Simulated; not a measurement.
**Mo3W5Ir8 (W on 62 % of the Mo sites, one arrangement): spectral function in the small cell's zone**

Wanted: the spectral function A(k,E) of Mo3W5Ir8 (W on 62 % of the Mo sites, one arrangement) along the parent's path. Spin–orbit coupling is left out of the bands unless a step names it.

Program: an electronic-structure code. Level of theory: DFT, PBEsol, plane-wave PAW, default files, scalar-relativistic. Results are calculated unless marked as measured.

The structure was built from a prototype and need not be the compound's stable phase.

**1. The structure**

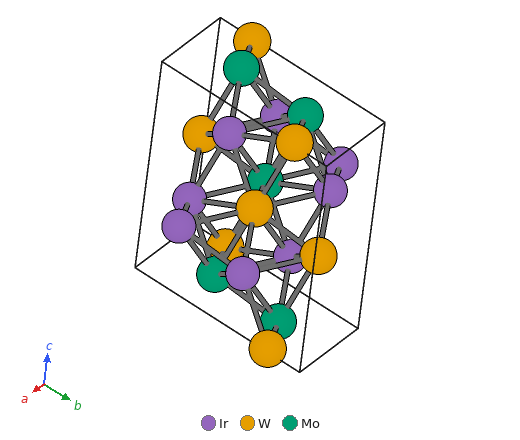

The starting structure, seen slightly off an axis (iridium purple, tungsten orange, molybdenum teal). Some periodic images of atoms are drawn too.

**2. Relaxation**

Atoms near a foreign or missing neighbour move off the ideal sites, so they are relaxed first.

Contents of input.yaml:

```yaml
crystal:
  lattice:
    - [-4.443375, 0.0, 4.808375]
    - [-4.443375, 0.0, -4.808375]
    - [4.443375, -5.514, 0.0]
  atoms:
    - { symbol: Ir, position: [0.4165, 0.0835, 0.25] }
    - { symbol: Ir, position: [0.1665, 0.8335, 0.75] }
    - { symbol: Ir, position: [0.9165, 0.5835, 0.25] }
    - { symbol: Ir, position: [0.6665, 0.3335, 0.75] }
    - { symbol: Ir, position: [0.8335, 0.1665, 0.25] }
    - { symbol: Ir, position: [0.5835, 0.9165, 0.75] }
    - { symbol: Ir, position: [0.3335, 0.6665, 0.25] }
    - { symbol: Ir, position: [0.0835, 0.4165, 0.75] }
    - { symbol: W, position: [0.7915, 0.9585, 0.5] }
    - { symbol: Mo, position: [0.5415, 0.7085, 0.0] }
    - { symbol: Mo, position: [0.2915, 0.4585, 0.5] }
    - { symbol: W, position: [0.0415, 0.2085, 0.0] }
    - { symbol: W, position: [0.7085, 0.5415, 0.5] }
    - { symbol: Mo, position: [0.4585, 0.2915, 0.0] }
    - { symbol: W, position: [0.2085, 0.0415, 0.5] }
    - { symbol: W, position: [0.9585, 0.7915, 0.0] }
kpoints:
  mp_grid: { grid: [6, 6, 6] }
scf:
  occupations: { method: fermi_dirac, width: 0.05 }
  n_extra_bands: 18
hamiltonian:
  xc: pbesol
  pseudopotentials: { kind: paw }
output:
  forces: true
relax:
  f_tol: 0.04
  max_steps: 40
```

Started as:

```sh
$ dft run input.yaml --threads 4 --pin off --max-ram 14336MiB --backend cpu --events-out ev --progress --plain --runs-dir out
```

Numbers of over 12 decimals in the logs are rounded to 6 here.

What it wrote:

```text
scf.n_extra_bands = 18 over 124 filled bands (N_el = 248.0): the run solves 142 bands
Engine: dft, aarch64-unknown-linux-gnu
Pseudopotentials: kind: paw
Pseudopotential: Ir, paw, valence charge 17, recommended cutoff 420 eV (normal), Ir.paw
Pseudopotential: W, paw, valence charge 14, recommended cutoff 420 eV (normal), W.paw
Pseudopotential: Mo, paw, valence charge 14, recommended cutoff 420 eV (normal), Mo.paw
Functional definition: PBEsol
  exchange = pbesol_x
  correlation = pbesol_c
Crystal: 16 atoms, lattice volume = 235.618 Å³
Basis set: ecut = 420 eV, 4573 PW (Γ), exchange–correlation on 90×90×96 points (8 copies of the dense FFT grid, shifted against one another)
Bands: 142, of which v1, the nominal top of the filled ones, is band 124 counted from 1 (123 counted from 0)
Symmetry: 1 space group operations
Space group: P1 (ITA 1), of the structure as read, at distance tolerance 6.2e-5 Å
k-points: 112 of 216 (time reversal used)
Non-local potential: Ir, projectors of the file, l = 0: 3, l = 1: 2, l = 2: 2, l = 3: 1
Non-local potential: W, projectors of the file, l = 0: 3, l = 1: 2, l = 2: 2, l = 3: 1
Non-local potential: Mo, projectors of the file, l = 0: 3, l = 1: 2, l = 2: 2, l = 3: 1
PAW form: soft (Blöchl's): semilocal exchange-correlation on the pseudo side does not see the compensation charge
PAW frozen core: Ir, regenerated for the run's functional, and the local potential with it (the file was generated under x = pbe(κ = 0.804, μ = 0.219515), c = pbe(β = 0.066725))
PAW frozen core: W, regenerated for the run's functional, and the local potential with it (the file was generated under x = pbe(κ = 0.804, μ = 0.219515), c = pbe(β = 0.066725))
PAW frozen core: Mo, regenerated for the run's functional, and the local potential with it (the file was generated under x = pbe(κ = 0.804, μ = 0.219515), c = pbe(β = 0.066725))
PAW one-centre angular grid: Ir, 590 points (default); XC on 64 Gauss nodes
PAW one-centre angular grid: W, 590 points (default); XC on 64 Gauss nodes
PAW one-centre angular grid: Mo, 590 points (default); XC on 64 Gauss nodes
Initial density: superposition of atomic densities (neutral atoms: chi_scale 0, normalization atom), corrected by the library's trained network
Initial wavefunctions: pseudopotential atomic-orbital guess
Functional: x = pbesol(κ = 0.804, μ = 0.123457), c = pbesol(β = 0.046)
SCF iter   1: F=—  HF=-160372.662033 eV  |F-HF|=—  |Δ(HF+E_count)|=         —  Δρ=1.06e-2  dr2=2.30e-1  ethr=1.77e-3  ⟨swp⟩=5.0  Hψ=52159  notcnv=0  defer=113
preconditioner: auto → Kerker (q_TF=auto, 2.752 Å⁻¹)  [metal: Δε(μ)=0.003 eV  Ē_g=5.187 eV  σ=0.050 eV  W_gap=0.01  n_scr=78 (ndim 8)  ℏωp=26.5 eV  f_vac=0.000  D(μ)=10.63/eV (n_scr^D=92)]
SCF iter   2: F=—  HF=-160372.649186 eV  |F-HF|=—  |Δ(HF+E_count)|=   1.28e-2  Δρ=5.51e-3  dr2=5.18e-2  ethr=9.28e-5  ⟨swp⟩=1.1  Hψ=18615  notcnv=0  defer=388
SCF iter   3: F=—  HF=-160372.647166 eV  |F-HF|=—  |Δ(HF+E_count)|=   2.02e-3  Δρ=7.33e-4  dr2=7.17e-4  ethr=2.09e-5  ⟨swp⟩=2.0  Hψ=20486  notcnv=0  defer=388
SCF iter   4: F=—  HF=-160372.646685 eV  |F-HF|=—  |Δ(HF+E_count)|=   4.81e-4  Δρ=8.27e-5  dr2=1.57e-5  ethr=2.89e-7  ⟨swp⟩=2.0  Hψ=21843  notcnv=0  defer=388
iter 5 did not close the SCF: its close was put off for the readings that it lacked (scf_convergence_deferred on its scf_iter line)
SCF iter   5: F=-160372.646683 eV  HF=-160372.646684 eV  |F-HF|=4.88e-7  |Δ(HF+E_count)|=   1.58e-6  Δρ=1.57e-5  dr2=7.69e-7  ethr=6.31e-9  ⟨swp⟩=2.0  Hψ=21339  notcnv=0  defer=389
SCF iter   6: F=-160372.646684 eV  HF=-160372.646684 eV  |F-HF|=3.09e-8  |Δ(HF+E_count)|=   1.10e-7  Δρ=3.70e-6  dr2=4.62e-8  ethr=3.10e-10  ⟨swp⟩=1.1  Hψ=39353  notcnv=0
SCF 1 converged in 6 iterations: F = -160372.646684 eV  dr2 = 4.62e-8
  greatest PAW one-centre occupation: 1.000 electrons in one spin orbital (limit 2), on the Ir atom at site 1 (counted from 0), in its partial waves of l = 0
relax step   1: F+E_penalty+E_count = -160372.64668364 eV  Δ(F+E_penalty+E_count) = +0.000e0 eV  max|allowed force component| = 8.160e-1 eV/Å  Δτ_max = 0.0000 Å  (6 SCF iters, dr2 threshold 4.00e-5 eV, accepted)
Initial density: handed on by an earlier stage of this run
Initial wavefunctions: those handed on with the density
iter 1 solved again at ethr=1.73e-4 eV; its pass at ethr=3.10e-3 eV (dr2=4.28e-1 eV) is discarded
SCF iter   1: F=—  HF=-160372.371709 eV  |F-HF|=—  |Δ(HF+E_count)|=         —  Δρ=1.43e-2  dr2=4.38e-1  ethr=1.73e-4  ⟨swp⟩=1.2  Hψ=55228  notcnv=0  defer=483
preconditioner: auto → Kerker (q_TF=auto, 2.752 Å⁻¹)  [metal: Δε(μ)=0.002 eV  Ē_g=5.207 eV  σ=0.050 eV  W_gap=0.01  n_scr=78 (ndim 8)  ℏωp=26.5 eV  f_vac=0.000  D(μ)=9.04/eV (n_scr^D=66)]
SCF iter   2: F=—  HF=-160372.306338 eV  |F-HF|=—  |Δ(HF+E_count)|=   6.54e-2  Δρ=8.51e-3  dr2=1.78e-1  ethr=1.73e-4  ⟨swp⟩=1.0  Hψ=15406  notcnv=0  defer=483
SCF iter   3: F=—  HF=-160372.261267 eV  |F-HF|=—  |Δ(HF+E_count)|=   4.51e-2  Δρ=9.74e-4  dr2=3.19e-3  ethr=7.18e-5  ⟨swp⟩=2.0  Hψ=24400  notcnv=0  defer=483
SCF iter   4: F=—  HF=-160372.260198 eV  |F-HF|=—  |Δ(HF+E_count)|=   1.07e-3  Δρ=1.79e-4  dr2=7.05e-5  ethr=1.29e-6  ⟨swp⟩=2.0  Hψ=24558  notcnv=0  defer=493
iter 5 did not close the SCF: its close was put off for the readings that it lacked (scf_convergence_deferred on its scf_iter line)
SCF iter   5: F=-160372.260185 eV  HF=-160372.260188 eV  |F-HF|=3.23e-6  |Δ(HF+E_count)|=   9.52e-6  Δρ=4.47e-5  dr2=5.90e-6  ethr=2.84e-8  ⟨swp⟩=2.1  Hψ=22053  notcnv=0  defer=493
SCF iter   6: F=-160372.260187 eV  HF=-160372.260187 eV  |F-HF|=1.15e-7  |Δ(HF+E_count)|=   1.38e-6  Δρ=9.15e-6  dr2=2.18e-7  ethr=2.38e-9  ⟨swp⟩=2.0  Hψ=43550  notcnv=0
SCF 2 converged in 6 iterations: F = -160372.260187 eV  dr2 = 2.18e-7
  greatest PAW one-centre occupation: 1.000 electrons in one spin orbital (limit 2), on the Ir atom at site 3 (counted from 0), in its partial waves of l = 0
relax step   2: F+E_penalty+E_count = -160372.26018683 eV  Δ(F+E_penalty+E_count) = +3.865e-1 eV  max|allowed force component| = 1.284e0 eV/Å  Δτ_max = 0.1276 Å  (6 SCF iters, dr2 threshold 4.16e-5 eV, rejected (line search))
SCF iter   1: F=—  HF=-160372.870627 eV  |F-HF|=—  |Δ(HF+E_count)|=         —  Δρ=9.66e-3  dr2=1.91e-1  ethr=8.01e-4  ⟨swp⟩=4.3  Hψ=34357  notcnv=0  defer=180
preconditioner: auto → Kerker (q_TF=auto, 2.752 Å⁻¹)  [metal: Δε(μ)=0.002 eV  Ē_g=5.211 eV  σ=0.050 eV  W_gap=0.01  n_scr=78 (ndim 8)  ℏωp=26.5 eV  f_vac=0.000  D(μ)=8.79/eV (n_scr^D=60)]
SCF iter   2: F=—  HF=-160372.837492 eV  |F-HF|=—  |Δ(HF+E_count)|=   3.31e-2  Δρ=5.78e-3  dr2=8.09e-2  ethr=7.70e-5  ⟨swp⟩=1.0  Hψ=18592  notcnv=0  defer=300
SCF iter   3: F=—  HF=-160372.817158 eV  |F-HF|=—  |Δ(HF+E_count)|=   2.03e-2  Δρ=6.52e-4  dr2=1.16e-3  ethr=3.26e-5  ⟨swp⟩=2.0  Hψ=23902  notcnv=0  defer=300
SCF iter   4: F=—  HF=-160372.817019 eV  |F-HF|=—  |Δ(HF+E_count)|=   1.39e-4  Δρ=1.38e-4  dr2=7.86e-5  ethr=4.68e-7  ⟨swp⟩=2.0  Hψ=22085  notcnv=0  defer=300
SCF iter   5: F=—  HF=-160372.816521 eV  |F-HF|=—  |Δ(HF+E_count)|=   4.98e-4  Δρ=3.94e-5  dr2=5.03e-6  ethr=3.17e-8  ⟨swp⟩=2.0  Hψ=21972  notcnv=0  defer=311
SCF iter   6: F=—  HF=-160372.816520 eV  |F-HF|=—  |Δ(HF+E_count)|=   1.05e-6  Δρ=8.19e-6  dr2=1.17e-7  ethr=2.03e-9  ⟨swp⟩=2.0  Hψ=22027  notcnv=0  defer=311
SCF iter   7: F=-160372.816520 eV  HF=-160372.816520 eV  |F-HF|=2.50e-9  |Δ(HF+E_count)|=   1.13e-8  Δρ=1.39e-6  dr2=4.63e-9  ethr=4.03e-11  ⟨swp⟩=4.0  Hψ=48341  notcnv=0
SCF 3 converged in 7 iterations: F = -160372.816520 eV  dr2 = 4.63e-9
relax step   3: F+E_penalty+E_count = -160372.81652004 eV  Δ(F+E_penalty+E_count) = -1.698e-1 eV  max|allowed force component| = 9.324e-2 eV/Å  Δτ_max = 0.0451 Å  (7 SCF iters, accepted)
SCF iter   1: F=—  HF=-160372.818379 eV  |F-HF|=—  |Δ(HF+E_count)|=         —  Δρ=4.74e-4  dr2=6.25e-4  ethr=1.66e-6  ⟨swp⟩=2.8  Hψ=27076  notcnv=0  defer=626
preconditioner: auto → Kerker (q_TF=auto, 2.752 Å⁻¹)  [metal: Δε(μ)=0.004 eV  Ē_g=5.205 eV  σ=0.050 eV  W_gap=0.02  n_scr=78 (ndim 8)  ℏωp=26.5 eV  f_vac=0.000  D(μ)=9.06/eV (n_scr^D=66)]
SCF iter   2: F=—  HF=-160372.818293 eV  |F-HF|=—  |Δ(HF+E_count)|=   8.60e-5  Δρ=2.88e-4  dr2=2.78e-4  ethr=2.52e-7  ⟨swp⟩=1.0  Hψ=18595  notcnv=0  defer=623
SCF iter   3: F=—  HF=-160372.818223 eV  |F-HF|=—  |Δ(HF+E_count)|=   7.00e-5  Δρ=3.69e-5  dr2=1.87e-6  ethr=1.12e-7  ⟨swp⟩=2.0  Hψ=22793  notcnv=0  defer=623
SCF iter   4: F=—  HF=-160372.817745 eV  |F-HF|=—  |Δ(HF+E_count)|=   4.79e-4  Δρ=6.72e-6  dr2=1.98e-7  ethr=7.54e-10  ⟨swp⟩=2.0  Hψ=24020  notcnv=0  defer=623
iter 5 did not close the SCF: its close was put off for the readings that it lacked (scf_convergence_deferred on its scf_iter line)
SCF iter   5: F=-160372.817744 eV  HF=-160372.817744 eV  |F-HF|=2.15e-9  |Δ(HF+E_count)|=   4.25e-8  Δρ=1.68e-6  dr2=5.84e-9  ethr=8.00e-11  ⟨swp⟩=2.0  Hψ=22019  notcnv=0  defer=623
SCF iter   6: F=-160372.817744 eV  HF=-160372.817744 eV  |F-HF|=2.33e-10  |Δ(HF+E_count)|=  9.31e-10  Δρ=3.38e-7  dr2=3.11e-10  ethr=2.36e-12  ⟨swp⟩=2.0  Hψ=40524  notcnv=0
SCF 4 converged in 6 iterations: F = -160372.817744 eV  dr2 = 3.11e-10
relax step   4: F+E_penalty+E_count = -160372.81774446 eV  Δ(F+E_penalty+E_count) = -1.224e-3 eV  max|allowed force component| = 7.874e-3 eV/Å  Δτ_max = 0.0054 Å  (6 SCF iters, accepted)
SCF converged after 6 iterations
Free energy (F): -160372.817744 eV
Harris-Foulkes:  -160372.817744 eV  (|F-HF|=2.33e-10)
Internal energy: -160372.741453 eV  (E = F + TS)
E sigma→0 (E₀):  -160372.779599 eV
Entropy (-TS):   -0.076292 eV (-4.768 meV/atom)
Fermi energy:    23.674021 eV
--- Per-component energies (eV) ---
  E_band       = -1245.564534
  E_kinetic    = 8561.869760
  E_local      = -14162.673497  (includes V_loc(G=0)·N_el)
  E_nonlocal   = 1052.545939
  E_hartree    = 5265.872554
  E_xc         = -4010.655973
  E_vxc        = -4283.348987  (∫ρ·V_xc dr)
  E_paw        = -124320.101959  (= ΣΔE_a)
  E_vpaw       = -2945.703777  (= ΣTr[D̂ρ^β])
  E_aug_tail   = 0.000248  (compensation charges beyond the density's cutoff)
  E_ewald      = -32763.457661
  E_core_change = 3.859137  (= ΣΔE_core)
  E_smearing   = -0.076292  (= −TS)
  E_closure    = -0.000000  (closes the sum)
  Σ components = -160372.817744   (vs F -160372.817744, Δ=0.00e0)
--- Forces (eV/Å), atoms counted from 1 ---
  atom   1  Ir     0.00156881    -0.00201082     0.00353069
  atom   2  Ir     0.00217229     0.00188237     0.00179486
  atom   3  Ir    -0.00195731    -0.00160077     0.00211040
  atom   4  Ir    -0.00140310     0.00175590     0.00403465
  atom   5  Ir     0.00050429    -0.00086491    -0.00251539
  atom   6  Ir    -0.00444161     0.00083225    -0.00244271
  atom   7  Ir    -0.00010414    -0.00074757    -0.00328095
  atom   8  Ir     0.00371786     0.00072212    -0.00337601
  atom   9  W     -0.00162135    -0.00021879     0.00376643
  atom  10  Mo     0.00166249    -0.00124461     0.00787377
  atom  11  Mo    -0.00153569     0.00082151     0.00528903
  atom  12  W     -0.00599013     0.00073297     0.00294549
  atom  13  W      0.00620584    -0.00052720    -0.00492174
  atom  14  Mo    -0.00141527     0.00031786    -0.00771179
  atom  15  W     -0.00293574    -0.00033337    -0.00480065
  atom  16  W      0.00557282     0.00048295    -0.00229583
  max |Σ_I F_I| component: 2.56e-7 eV/Å
--- Relaxed structure (4 steps of the walk, 3 accepted, 0 SCFs on fresh bases) ---
  F+E_penalty+E_count = -160372.81774446 eV   max|allowed force component| = 7.874e-3 eV/Å
  atoms:
    - { symbol: Ir, position: [0.411765, 0.087549, 0.249481] }
    - { symbol: Ir, position: [0.161323, 0.838830, 0.750322] }
    - { symbol: Ir, position: [0.912025, 0.587938, 0.249867] }
    - { symbol: Ir, position: [0.663190, 0.337235, 0.750325] }
    - { symbol: Ir, position: [0.838453, 0.161409, 0.249857] }
    - { symbol: Ir, position: [0.588753, 0.911727, 0.750145] }
    - { symbol: Ir, position: [0.337748, 0.662366, 0.250044] }
    - { symbol: Ir, position: [0.087525, 0.412166, 0.749960] }
    - { symbol: W, position: [0.788070, 0.960925, 0.498897] }
    - { symbol: Mo, position: [0.537726, 0.709492, -0.00094132] }
    - { symbol: Mo, position: [0.289378, 0.461600, 0.500890] }
    - { symbol: W, position: [0.040385, 0.212808, 0.00115215] }
    - { symbol: W, position: [0.709545, 0.537237, 0.498975] }
    - { symbol: Mo, position: [0.461515, 0.290291, 6.237079436434898e-6] }
    - { symbol: W, position: [0.212661, 0.040362, 0.501019] }
    - { symbol: W, position: [0.959939, 0.788066, 2.563335797518768e-6] }
```

It took 4.8 min on 4 threads of Arm Neoverse V2, shared host; peak memory 2.8 GiB; 19 min of CPU time.

The steps of the relaxation:

```csv
step,energy less that of the first step (eV),largest force component (eV/Å)
1,0.0000,0.8160
2,0.3865,1.2839
3,-0.1698,0.0932
4,-0.1711,0.0079
```

Relaxation step 2 was tried and not accepted.

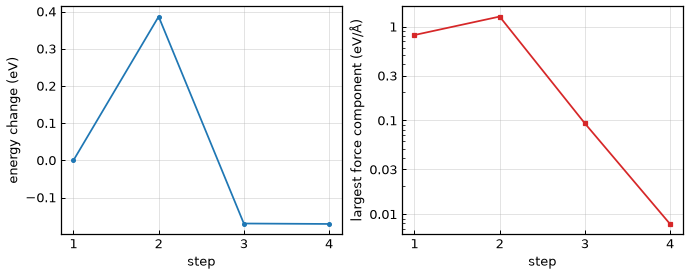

Energy and largest force along the relaxation.

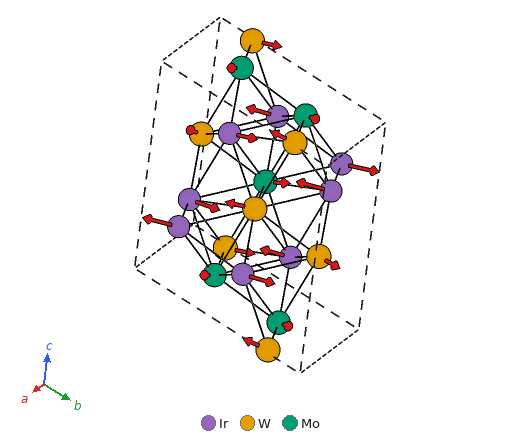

Displacements in the relaxation, exaggerated; the longest in the cell stands for 0.05 Å. Some periodic images of atoms are drawn too.

The atoms that moved most (Å):

```csv
atom,dx,dy,dz,length
Ir2,0.001,-0.002,-0.051,0.051
Ir5,0.000,0.001,0.048,0.048
Ir6,-0.001,-0.001,0.048,0.048
Ir3,0.000,0.001,-0.043,0.043
Ir1,0.001,0.003,-0.042,0.042
Ir7,0.000,0.000,0.040,0.040
Ir8,0.001,0.000,0.040,0.040
Ir4,0.000,-0.002,-0.034,0.034
```

Numbers from this step:

```yaml
free_energy: -160372.8177 eV
energy_at_zero_smearing: -160372.7796 eV
smearing_term_ts: 0.07629 eV
fermi_energy: 23.67 eV
symmetry_operations: 1
```

The relaxation ends 11 meV an atom lower, with a largest force component of 0.0079 eV/Å.

(Part 1 of 2 ends here.)

[Logs are printed without paths, hosts, clocks, repeated set-up lines and the standing remarks that a program may print on its own settings, such as how far it seeks lower states.]

[Hosts, paths, dates, database ids (printed as entryN), source tags and the programs' standing remarks are cut or masked in the printed files.]

[Maps of the electrostatic potential energy from the program leave out the sawtooth potential of an applied field or a dipole correction, so their vacuum need not be flat; work functions include it.]
